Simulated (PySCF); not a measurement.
Single-point calculation of SnH2

- system: SnH2
- method: NEVPT2/STO-3G, RHF (PySCF 2.14.0)

A bond length was changed on purpose from its optimised value.

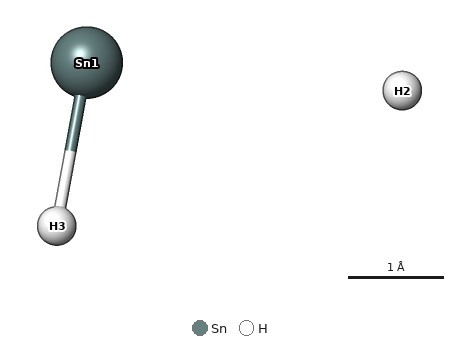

Fig. 1: The structure as given in the input (ball-and-stick view, seen at a tilt; atoms are numbered from 1 in the order of the input). Sticks mark near contacts.

**Input file (run.py)**
```python
import numpy
from pyscf import gto, scf, mp, mcscf, mrpt

system = gto.M(
    atom='''
Sn      -1.472405       0.001832      -2.445506
H        1.236480      -0.017770       0.442810
H       -2.719205       0.037322      -1.148176
''',
    max_memory=1860,
    basis='sto-3g',
    spin=0,
    verbose=3,
)

hf = scf.RHF(system)
hf.conv_tol = 1e-10
hf.kernel()
if not hf.converged:
    hf = hf.newton().run(hf.mo_coeff, hf.mo_occ)

pt = mp.MP2(scf.addons.convert_to_uhf(hf)).run()
noons, natorbs = mcscf.addons.make_natural_orbitals(pt)
print('natural occupations', numpy.round(noons[:40], 4))
cas = mcscf.CASSCF(hf, 2, 2)
cas.fix_spin_(ss=0.0)
cas.natorb = True
cas.kernel(natorbs)
e_pt2 = mrpt.NEVPT(cas).kernel()
energy = cas.e_tot + e_pt2
print(f'total energy: {energy:.8f} hartree')
```

Hardware: 1 thread of Arm Neoverse V1, 24 GiB of memory available, shared host.

Launch command:
```bash
OMP_NUM_THREADS=1 python run.py
```

**Output**
```
converged SCF energy = -5964.07183405633
E(UMP2) = -5964.21437632377  E_corr = -0.142542267446128
E(SCS-UMP2) = -5964.24240998511  E_corr = -0.170575928781817
natural occupations [2.     2.     2.     2.     2.     2.     2.     2.     2.     2.
 2.     2.     2.     2.     2.     2.     2.     2.     2.     1.9999
 1.9999 1.9999 1.9999 1.9849 1.9739 1.2891 0.7171 0.019  0.0163]
CASSCF energy = -5964.24844097826
CASCI E = -5964.24844097826  E(CI) = -0.740256979955120  S^2 = 0.0000000
Sr    (-1)',   E = 0.00000000000041
Si    (+1)',   E = -0.00000000004777
Sijrs (0)  ,   E = -0.02036487846252
Sijr  (+1) ,   E = -0.00016086571277
Srsi  (-1) ,   E = -0.00000730485416
Srs   (-2) ,   E = -0.00000022809927
Sij   (+2) ,   E = -0.00001244675123
Sir   (0)' ,   E = -0.00111668401992
Nevpt2 Energy = -0.021662407947237
total energy: -5964.27010339 hartree
```

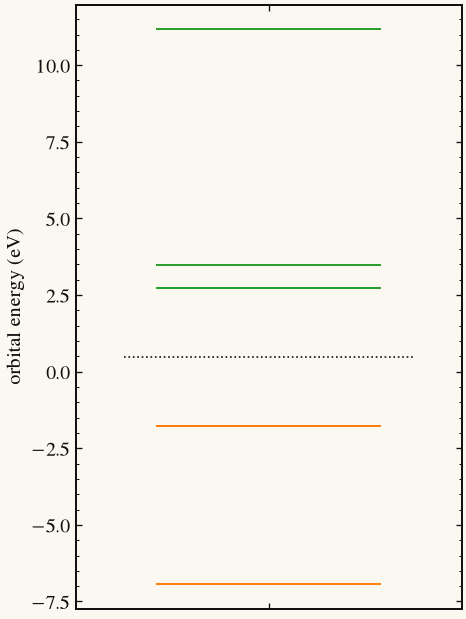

Fig. 2: Orbital energies near the frontier (SCF reference); the dotted line parts filled from empty levels, and levels within 0.02 eV of each other stand side by side. Highest filled −1.76 eV, lowest empty 2.73 eV, 4.49 eV apart.

**Summary**

| quantity | value |
| --- | --- |
| outcome | converged |
| total energy | −5964.270103 hartree |
| SCF energy | −5964.071834 hartree |
| correlation energy | −0.198269 hartree |
| basis functions | 29 |
| HOMO of the SCF reference | −1.76 eV |
| LUMO of the SCF reference | 2.73 eV |
| wall time | 1.1 s |
| peak memory | 0.12 GiB |

**Notes**

The record of the run, not the program, notes: no relativistic term for heavy atoms.
